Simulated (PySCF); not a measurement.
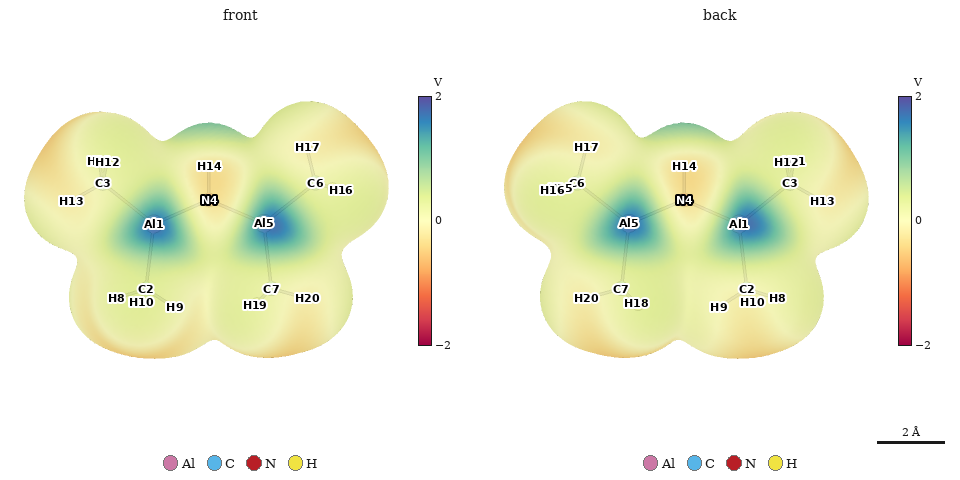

Figure 1: C₄H₁₃Al₂N. The molecular electrostatic potential painted on the density surface at 0.001 e/bohr³, seen from the front and from behind; red is negative and blue positive.

Geometry: PBE0-D3(BJ)/def2-SVP.

Level of theory: PBE0/pcSseg-1 Al:pcSseg-2, SCF density, gas phase, non-relativistic (PySCF).

Input

```
{"job": {"kind": "nmr", "xc": "PBE0", "basis": {"default": "pcSseg-1", "Al": "pcSseg-2"}}, "charge": 0, "multiplicity": 1}
Al    -0.800449    -1.155346     0.906204
C     -1.180550    -2.151919    -0.735587
C     -1.371379    -1.813345     2.664574
N      0.109067     0.395683     0.836516
Al     0.839991     1.344334    -0.505665
C      1.749491     3.032298    -0.096321
C      0.698785     0.686427    -2.346846
H     -2.194297    -2.585294    -0.707140
H     -1.095369    -1.549095    -1.652281
H     -0.485240    -3.003690    -0.839712
H     -2.051976    -1.100364     3.161668
H     -0.513038    -1.946782     3.345367
H     -1.897564    -2.779382     2.603503
H      0.248463     0.825925     1.751843
H      1.253183     3.876529    -0.605781
H      2.788923     3.020337    -0.467863
H      1.784223     3.269093     0.979007
H     -0.345036     0.723156    -2.704369
H      1.024201    -0.362747    -2.441955
H      1.300981     1.288330    -3.045820
```

Run with:

```sh
OMP_NUM_THREADS=1 python probes_run.py task.json out
```

### Which sites attract a positive test charge, and which a negative one?

A positive charge is drawn to the negative regions and a negative charge to the positive ones. The most negative region (about −0.5 V, or −12 kcal/mol for a unit charge) lies over C2, C3, C6 and C7, the most positive (about +1.7 V, or +39 kcal/mol for a unit charge) over Al1 and Al5.

Time and hardware: the PBE0/pcSseg-1 Al:pcSseg-2 NMR shielding run behind this (20 atoms in its input) needed 52 s on one thread of AMD EPYC 7B13, with a peak memory of 1.2 GiB. The host was shared with other jobs.
